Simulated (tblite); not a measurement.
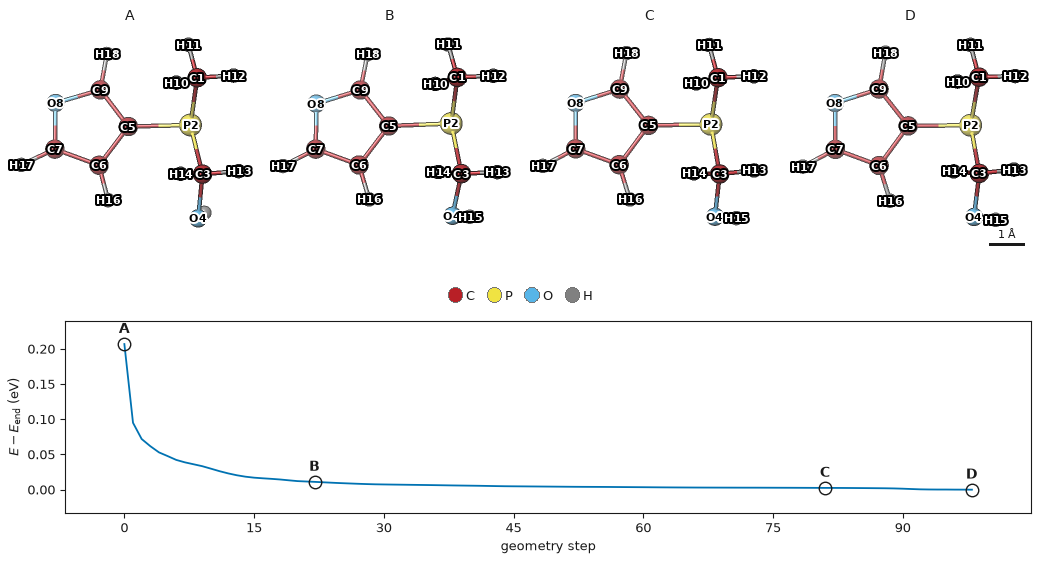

Frames of a relaxation of C$_{6}$H$_{9}$O$_{2}$P, marked on the history of the run. Style: ball-and-stick. Shown at a tilt.

The calculation used GFN2-xTB geometry optimisation, gas phase (tblite). 

> Describe the path.

H15 moves most after the best rigid fit: 0.46 Å. Largest moves by element: H 0.46 Å, C 0.23 Å, O 0.19 Å, P 0.12 Å. Near-neighbour distances that change, for instance: P2–C3 1.822 → 1.880 Å, C6–C7 1.383 → 1.357 Å, C1–P2 1.827 → 1.852 Å, C7–O8 1.367 → 1.345 Å. Among the angles between lasting bonds that change: C3–P2–C5 103.3° → 98.1°, C3–O4–H15 103.7° → 108.9°, O4–C3–H13 106.5° → 111.1°. Groups turn about C3–O4 by about 30°. After 98 geometry steps the energy has fallen by 0.207 eV. Cost: 1.1 s on 1 thread of Arm Neoverse N1, with other jobs on the host. From step 0 to 22: O and H atoms move most (0.20 Å), energy −0.196 eV. From step 22 to 81: H15 moves most (0.22 Å), energy −0.009 eV. From step 81 to 98: H18 moves most (0.25 Å), energy −0.003 eV.
